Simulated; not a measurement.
# OCH3 on Cu(110), longbridge start, 2x2 cell: work function, bands and core levels

Wanted: core-level shifts and unfolded surface bands for OCH3 on Cu(110), longbridge start, 2x2 cell.

Program: an electronic-structure code. Level of theory: DFT, PBE, plane-wave PAW, scalar-relativistic; PAW set soft_1. Results are calculated unless marked as measured.

## (1) The starting structure

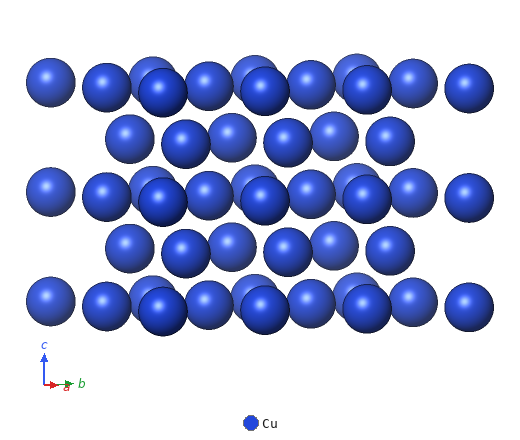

The starting structure, seen from the side, with the c axis up (copper blue). 2×3×1 cells are drawn. Some periodic images of atoms are drawn too.

The cell holds 5 atoms: 5 Cu. Its edges and angles: a = 3.630 Å, b = 2.567 Å, c = 20.134 Å, α = 90.0°, β = 90.0°, γ = 90.0°. It derives from Cu. Vacuum lies along c.

## (2) The clean face

The clean face is the reference for what the added atoms change.

Contents of input.yaml:

```yaml
crystal:
  lattice:
    - [3.63, 0.0, 0.0]
    - [0.0, 2.5667976157, 0.0]
    - [0.0, 0.0, 20.1335952314]
  atoms:
    - { symbol: Cu, position: [0.0, 0.0, 0.627488289] }
    - { symbol: Cu, position: [0.5, 0.5, 0.563744145] }
    - { symbol: Cu, position: [0.0, 0.0, 0.5] }
    - { symbol: Cu, position: [0.5, 0.5, 0.436255855] }
    - { symbol: Cu, position: [0.0, 0.0, 0.372511711] }
kpoints:
  mp_grid: { grid: [12, 16, 1] }
scf:
  occupations: { method: fermi_dirac, width: 0.05 }
  n_extra_bands: 12
hamiltonian:
  xc: pbe
  pseudopotentials: { kind: paw, paw: { folder: soft_1 } }
output:
  forces: true
  write_potential: true
  volumetric_format: []
  dos:
    projected: true
    de: 0.05
    e_range: [-30, 12]
    method: { smearing: { sigma: 0.1, scheme: gaussian } }
efield:
  axis: 3
  dipole_correction: true
relax:
  f_tol: 0.03
  max_steps: 50
  constraints: [{ sites: [2, 3, 4] }]
```

Launch:

```bash
> dft run input.yaml --threads 8 --pin off --max-ram 40960MiB --backend cuda --events-out ev --progress --plain --runs-dir out
```

Numbers of over 12 decimals in the logs are rounded to 6 here.

Log:

```text
The last accepted step is kept in <dir> (removed where the run ends without a failure and the disk answers)
scf.n_extra_bands = 12 over 48 filled bands (N_el = 95.0): the run solves 60 bands
Engine: dft, aarch64-unknown-linux-gnu
Pseudopotentials: kind: paw
Pseudopotential: Cu, paw, valence charge 19, recommended cutoff 420 eV (normal), soft_1/Cu.paw
Functional definition: PBE
  parameter kappa = 0.804
  parameter beta = 0.066725
  exchange = pbe_x(kappa = kappa, mu = beta*pi^2/3)
  correlation = pbe_c(beta = beta)
[...]
Crystal: 5 atoms, lattice volume = 187.594 Å³
Basis set: ecut = 420 eV, 3695 PW (Γ), exchange–correlation on 50×36×270 points (8 copies of the dense FFT grid, shifted against one another)
Bands: 60, of which v1, the nominal top of the filled ones, is band 48 counted from 1 (47 counted from 0)
Symmetry: 4 space group operations
k-points: 63 of 192
Non-local potential: Cu, projectors of the file, l = 0: 3, l = 1: 2, l = 2: 3, l = 3: 1
PAW form: soft (Blöchl's): semilocal exchange-correlation on the pseudo side does not see the compensation charge
PAW one-centre angular grid: Cu, 590 points (default); XC on 64 Gauss nodes
Initial density: superposition of atomic densities (neutral atoms: chi_scale 0, normalization atom)
Initial wavefunctions: pseudopotential atomic-orbital guess
[...]
Functional: x = pbe(κ = 0.804, μ = 0.219515), c = pbe(β = 0.066725)
SCF iter   1: F=—  HF=-33127.825492 eV  |F-HF|=—  |Δ(HF+E_count)|=         —  Δρ=1.35e-1  dr2=2.11e1  ethr=3.10e-3  p=0.000 e·Å  D=3.31e-13 V/Å  ΔV_dip=-0.00 eV  dr2_dipole=3.85e-9  V_vac-E_F(+/−)=4.33/4.33 eV  ⟨swp⟩=9.3  Hψ=17376  notcnv=0  defer=54
efield: sawtooth ramp at fractional position 0.9500 (placed from the atoms, in the widest stretch of the axis that holds none; the zero of the levels goes with the place), width 0.1000; the density the first Hamiltonian is built on has a dipole p = 0.000 e·Å; the dipole correction subtracts the counter field D = 3.31e-13 V/Å, which shifts the + side's vacuum level by -0.00 eV against the − side's; the planar-averaged density in the ramp window peaks in size at 1.6e-5 e/Å³
preconditioner: auto → LDOS  [metal: Δε(μ)=0.025 eV  Ē_g=7.973 eV  σ=0.050 eV  W_gap=0.12  n_scr=36 (ndim 8)  ℏωp=20.1 eV  f_vac=0.615  D(μ)=1.93/eV (n_scr^D=8)  β→1.0]
SCF iter   2: F=—  HF=-33151.650216 eV  |F-HF|=—  |Δ(HF+E_count)|=    2.38e1  Δρ=2.82e-1  dr2=8.10e1  ethr=3.10e-3  p=0.000 e·Å  D=4.76e-6 V/Å  ΔV_dip=-0.00 eV  dr2_dipole=8.54e-8  V_vac-E_F(+/−)=3.31/3.31 eV  ⟨swp⟩=4.2  Hψ=11562  notcnv=0  defer=63  recentre
[...]
SCF iter  10: F=-33124.052454 eV  HF=-33124.052454 eV  |F-HF|=6.64e-9  |Δ(HF+E_count)|=   2.67e-6  Δρ=2.73e-5  dr2=1.09e-6  ethr=2.37e-8  p=-0.000 e·Å  D=-6.03e-7 V/Å  ΔV_dip=0.00 eV  dr2_dipole=1.08e-11  V_vac-E_F(+/−)=4.34/4.34 eV  ⟨swp⟩=17.3  Hψ=35940  notcnv=0
SCF 1 converged in 10 iterations: F = -33124.052454 eV  dr2 = 1.09e-6
  greatest PAW one-centre occupation: 1.000 electrons in one spin orbital (limit 2), on the Cu atom at site 4 (counted from 0), in its partial waves of l = 0
relax step   1: F+E_penalty+E_count = -33124.05245387 eV  Δ(F+E_penalty+E_count) = +0.000e0 eV  max|allowed force component| = 4.149e-1 eV/Å  Δτ_max = 0.0000 Å  (10 SCF iters, dr2 threshold 2.25e-5 eV, accepted)
[...]
iter 1 solved again at ethr=6.84e-6 eV; its pass at ethr=3.10e-3 eV (dr2=6.50e-3 eV) is discarded
SCF iter   1: F=—  HF=-33124.069344 eV  |F-HF|=—  |Δ(HF+E_count)|=         —  Δρ=2.52e-3  dr2=6.15e-3  ethr=6.84e-6  p=-0.000 e·Å  D=-2.80e-7 V/Å  ΔV_dip=0.00 eV  dr2_dipole=1.87e-5  V_vac-E_F(+/−)=4.34/4.34 eV  ⟨swp⟩=2.1  Hψ=11702  notcnv=0  defer=315
efield: sawtooth ramp at fractional position 0.9500 (handed on by an earlier solve), width 0.1000; the density the first Hamiltonian is built on has a dipole p = -0.000 e·Å; the dipole correction subtracts the counter field D = -2.80e-7 V/Å, which shifts the + side's vacuum level by +0.00 eV against the − side's; the planar-averaged density in the ramp window peaks in size at 2.3e-5 e/Å³
preconditioner: auto → LDOS  [metal: Δε(μ)=0.009 eV  Ē_g=8.633 eV  σ=0.050 eV  W_gap=0.04  n_scr=36 (ndim 8)  ℏωp=20.1 eV  f_vac=0.617  D(μ)=2.20/eV (n_scr^D=8)  β→1.0]
[...]
SCF 2 converged in 6 iterations: F = -33124.068048 eV  dr2 = 1.23e-6
[...]
relax step   2: F+E_penalty+E_count = -33124.06804817 eV  Δ(F+E_penalty+E_count) = -1.559e-2 eV  max|allowed force component| = 2.619e-1 eV/Å  Δτ_max = 0.0352 Å  (6 SCF iters, dr2 threshold 1.08e-5 eV, accepted)
[...]
SCF 3 converged in 8 iterations: F = -33124.078587 eV  dr2 = 1.86e-6
relax step   3: F+E_penalty+E_count = -33124.07858684 eV  Δ(F+E_penalty+E_count) = -1.054e-2 eV  max|allowed force component| = 1.576e-2 eV/Å  Δτ_max = 0.0498 Å  (8 SCF iters, dr2 threshold 4.29e-6 eV, accepted)
[...]
SCF 4 converged in 4 iterations: F = -33124.078589 eV  dr2 = 5.35e-8
relax step   4: F+E_penalty+E_count = -33124.07858878 eV  Δ(F+E_penalty+E_count) = -1.937e-6 eV  max|allowed force component| = 1.533e-2 eV/Å  Δτ_max = 0.0000 Å  (4 SCF iters, accepted)
[...]
SCF converged after 4 iterations
Free energy (F): -33124.078589 eV
Harris-Foulkes:  -33124.078589 eV  (|F-HF|=5.32e-9)
Internal energy: -33124.061593 eV  (E = F + TS)
E sigma→0 (E₀):  -33124.070091 eV
Entropy (-TS):   -0.016996 eV (-3.399 meV/atom)
Fermi energy:    2.187792 eV
Dipole field:    D = -0.001943 V/Å  (p = -0.002014 e·Å, saw-weighted, corrected)
Work function:   Φ+ = 4.3863 eV   Φ− = 4.3471 eV
Levels:          The Fermi level and band energies are counted from a zero that moves with the ramp; work functions are not
--- Per-component energies (eV) ---
  E_band       = -3154.382106
  E_kinetic    = 1304.810447
  E_local      = -162184.276362  (includes V_loc(G=0)·N_el)
  E_nonlocal   = 4464.694619
  E_hartree    = 78714.385320
  E_xc         = -339.806098
  E_vxc        = -438.330836  (∫ρ·V_xc dr)
  E_paw        = -9087.330587  (= ΣΔE_a)
  E_vpaw       = -3730.075441  (= ΣTr[D̂ρ^β])
  E_aug_tail   = 0.004822  (compensation charges beyond the density's cutoff)
  E_efield     = 0.000002  (sawtooth field / dipole correction)
  E_vefield    = -0.001497  (∫n·V_field dr)
  E_ewald      = 54003.456245
  E_smearing   = -0.016996  (= −TS)
  E_closure    = -0.000000  (closes the sum)
  Σ components = -33124.078589   (vs F -33124.078589, Δ=0.00e0)
--- Forces (eV/Å), atoms counted from 1 ---
  atom   1  Cu     0.00000000     0.00000000     0.01532797
  atom   2  Cu     0.00000000     0.00000000     0.00066124
  atom   3  Cu     0.00000000     0.00000000    -0.11633433
  atom   4  Cu     0.00000000     0.00000000    -0.32863638
  atom   5  Cu     0.00000000     0.00000000     0.42903469
  max |Σ_I F_I| component: 5.32e-5 eV/Å
--- Band table (eV; the first three rows and the last of 63) ---
  k-point 0: bands = [... 44 lower, 0.6844, 0.7630, 0.8547, 1.0153, 2.7515, 4.8683, 5.2465, 6.5717, ... 8 higher]
  k-point 1: bands = [... 44 lower, 0.6661, 0.7824, 0.8040, 1.0602, 2.8446, 5.0541, 5.3358, 6.6596, ... 8 higher]
  k-point 2: bands = [... 44 lower, 0.6296, 0.6740, 0.8293, 1.1831, 3.1148, 5.5687, 5.5990, 6.9217, ... 8 higher]
  k-point 62: bands = [... 44 lower, 0.8976, 2.4191, 2.6410, 4.8004, 5.2436, 6.1334, 6.2637, 6.8772, ... 8 higher]
--- Relaxed structure (4 steps of the walk, 4 accepted, 0 SCFs on fresh bases) ---
  F+E_penalty+E_count = -33124.07858878 eV   max|allowed force component| = 1.533e-2 eV/Å
  atoms:
    - { symbol: Cu, position: [0.0, 0.0, 0.623266] }
    - { symbol: Cu, position: [0.5, 0.5, 0.565948] }
    - { symbol: Cu, position: [0.0, 0.0, 0.500000] }
    - { symbol: Cu, position: [0.5, 0.5, 0.436256] }
    - { symbol: Cu, position: [0.0, 0.0, 0.372512] }
```

The job ended after 4.6 s (1 × NVIDIA GB200 with 8 threads of Arm Neoverse V2, shared host; peak memory 1.4 GiB; 7.8 s of CPU time).

Step by step:

```tsv
step	energy less that of the first step (eV)	largest force component (eV/Å)
1	0.0000	0.4149
2	-0.0156	0.2619
3	-0.0261	0.0158
4	-0.0261	0.0153
```

Forces are held to the 4 operations that the run works with; a distortion that breaks them can't arise in this run.

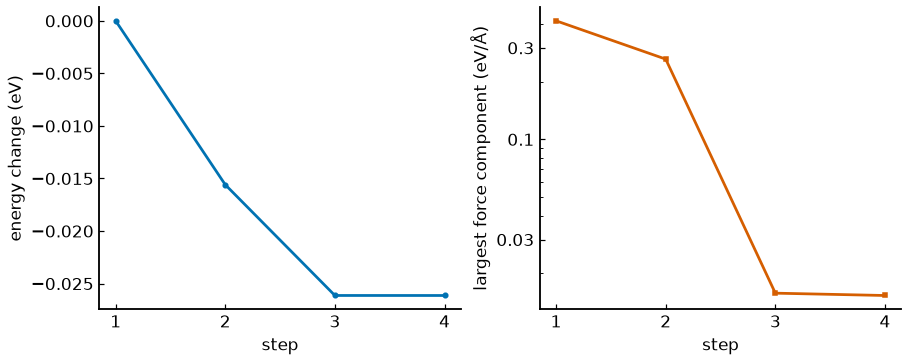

Energy and largest force along the relaxation.

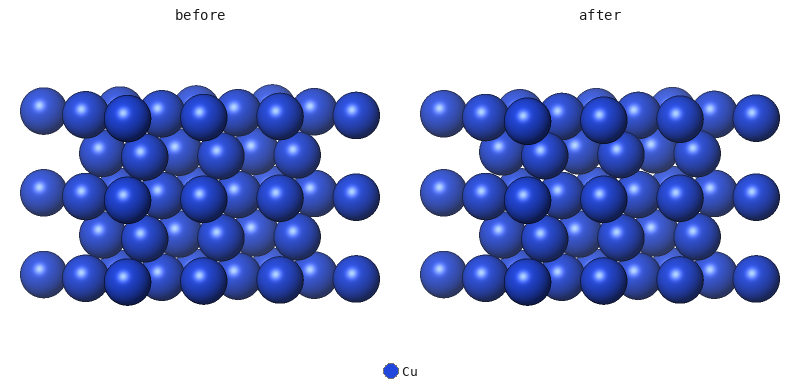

The structure before and after the relaxation, drawn at the same scale.

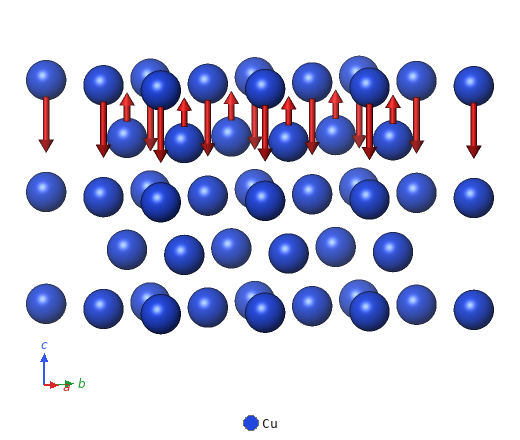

Displacements in the relaxation, exaggerated; the longest in the cell stands for 0.09 Å. 2×3×1 cells are drawn. Some periodic images of atoms are drawn too.

The atoms that moved most (Å):

```tsv
atom	dx	dy	dz	length
Cu1	0.000	0.000	-0.085	0.085
Cu2	0.000	0.000	0.044	0.044
```

Final coordinates:

```xyz
5
Lattice="3.6300 0.0000 0.0000 0.0000 2.5668 0.0000 0.0000 0.0000 20.1336" Properties=species:S:1:pos:R:3
Cu    0.0000    0.0000   12.5486
Cu    1.8150    1.2834   11.3946
Cu    0.0000    0.0000   10.0668
Cu    1.8150    1.2834    8.7834
Cu    0.0000    0.0000    7.5000
```

Numbers from this step:

```yaml
free_energy: -33124.0786 eV
energy_at_zero_smearing: -33124.0701 eV
smearing_term_ts: 0.01700 eV
fermi_energy: 2.188 eV
symmetry_operations: 4
zero_of_energy: Fermi level
share_of_occupied_states_in_no_projected_shell: 0.0127 of the occupied states in the window
dos_at_the_fermi_level: 2.159 states/eV/cell
work_function_upper_face: 4.385 eV
work_function_lower_face: 4.348 eV
```

Maxima picked by a test of local sharpness, so broad peaks and shoulders can be missing; peaks within 0.45 eV of a curve's cut are left out. Valence peaks, by row:

```tsv
photon energy (eV)	binding energy (eV)	height (% of the maximum within 13 eV)	main shell	its share (%)
21.2	3.8	36.17	Cu 3d	99.66
21.2	3.2	55.89	Cu 3d	99.82
21.2	2.65	72.42	Cu 3d	99.82
21.2	2.05	80.38	Cu 3d	99.89
21.2	1.6	100	Cu 3d	99.94
60	3.75	28.08	Cu 3d	99.75
60	3.2	49.8	Cu 3d	99.91
60	2.65	63.66	Cu 3d	99.92
60	2.05	77.41	Cu 3d	99.94
60	1.6	100	Cu 3d	99.97
1487	3.8	39.18	Cu 3d	97.7
1487	3.15	57.76	Cu 3d	99.01
1487	2.65	75.63	Cu 3d	99.01
1487	2	82.03	Cu 3d	99.29
1487	1.6	100	Cu 3d	99.53
5950	8.15	6.837	Cu 4s	98.87
5950	7.75	7.381	Cu 4s	98.55
5950	7.05	8.188	Cu 4s	97.54
5950	6.45	13.56	Cu 4s	96.32
5950	5.95	14.28	Cu 4s	93.87
5950	5.55	15.56	Cu 4s	90.4
5950	3.8	46.56	Cu 3d	79.3
5950	3.2	60.94	Cu 3d	89.76
5950	2.65	79.97	Cu 3d	90.19
5950	2	84.53	Cu 3d	92.68
5950	1.6	100	Cu 3d	94.97
5950	0.95	21.45	Cu 4s	67.9
5950	0.55	17.26	Cu 4s	78.12
5950	0.15	14.61	Cu 4s	82.88
```

The planar mean, electrostatic potential oscillates, so the rows of the table below give means over windows of 1.19 Å about each position, cut where the curve ends. Its maxima inside the range that stand out by 2 % of the span (Å: eV): 8.2: -7.42, 9.4: -7.57, 10.7: -6.79, 11.9: -9.76. Its minima: 7.6: -10.7, 8.8: -11.4, 10.0: -11.4, 11.5: -11.6, 12.5: -11.2.

From the Fermi level. Table of planar mean, electrostatic potential by z; means over each step:

```tsv
z (Å)	planar mean, electrostatic potential (eV)
0.59	4.36
1.78	4.35
2.97	4.35
4.17	4.34
5.35	4.19
6.54	0.620
7.73	-8.97
8.93	-9.59
10.12	-9.49
11.30	-9.86
12.49	-9.38
13.69	2.07
14.88	4.29
16.06	4.38
17.25	4.39
18.44	4.39
19.63	4.38
```

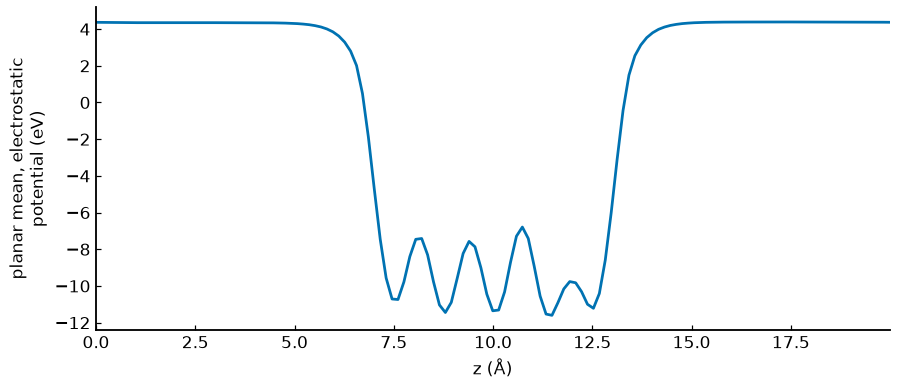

Planar mean, electrostatic potential, plotted against z.

Recipe: projected DOS times atomic cross section and asymmetry factor (unpolarised light, 54.7° from the beam), occupied states only, Fermi edge at 300 K, a Lorentzian width of 0.05 eV growing by 0 eV per eV of binding energy, and a resolution of 0.15 eV. Each atom is damped by exp[−depth/(λ cos θ)], θ = 75° from the normal, λ from the universal curve. Curves are cut 10 eV under the photon energy, above any shell that the free atom's threshold puts out of reach, or at the lower edge of the window: 10.2 eV at 21.2 eV, 10.2 eV at 60 eV, 10.2 eV at 1486.7 eV and 10.2 eV at 5950 eV. Matrix elements of the solid and inelastic losses aren't modelled, nor non-dipole terms, which matter above 3 keV.

How the area divides among the shells (%):

```tsv
shell	21.2 eV	60 eV	1486.7 eV	5950 eV
Cu 4s	0.4	0.3	3.6	30.2
Cu 3d	99.5	99.7	96.3	69.5
```

At the Fermi level the DOS is 2.16 states/eV a cell.

(Continued in part 2 of 4.)

[Logs are printed without paths, hosts, clocks, repeated set-up lines and the standing remarks that a program may print on its own settings, such as how far it seeks lower states.]

[Hosts, paths, dates, database ids (printed as entryN), source tags and the programs' standing remarks are cut or masked in the printed files.]

[Maps of the electrostatic potential energy from the program leave out the sawtooth potential of an applied field or a dipole correction, so their vacuum need not be flat; work functions include it.]
